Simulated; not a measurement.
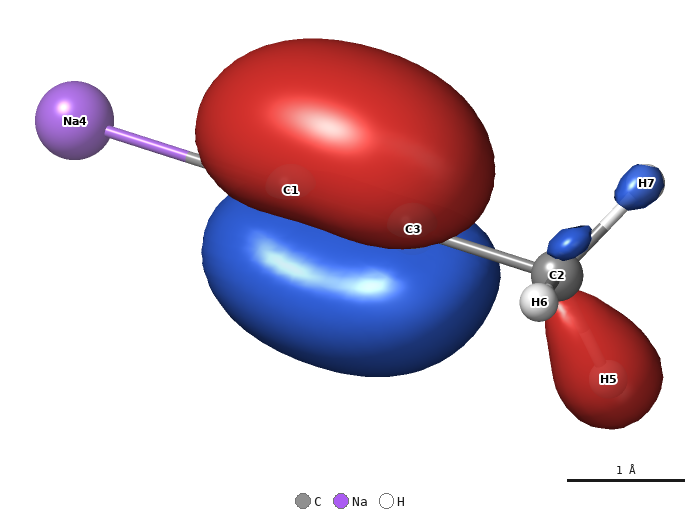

Figure. C$_{3}$H$_{3}$Na. The HOMO at ±0.15 Å⁻³ᐟ² (blue and red are the two phases), seen at a tilt.

Geometry: B3LYP/6-31G*.

Computed with isolated molecule in a Gaussian basis; Kohn-Sham density functional theory, functional PBE0.

```tsv
atom	x (Å)	y (Å)	z (Å)
C	-0.9968	-0.1416	-0.6252
C	1.2930	1.1719	-0.0812
C	0.0489	0.4577	-0.3767
Na	-2.8576	-1.2115	-1.0696
H	1.2863	2.1923	-0.4899
H	2.1690	0.6619	-0.5063
H	1.4672	1.2608	1.0004
```

### What is the character of this orbital?

By Hirshfeld shares it lies mainly on C1 (about 45 %) and C3 (about 40 %); π-bonding across C1–C3. It is one of a degenerate set, so its orientation is arbitrary. Its energy is −5.44 eV.

The run behind this (7 atoms in its input) needed 5.1 s on one thread of Intel Xeon Platinum 8488C (Sapphire Rapids). The host was shared with other jobs. The program was a development build.
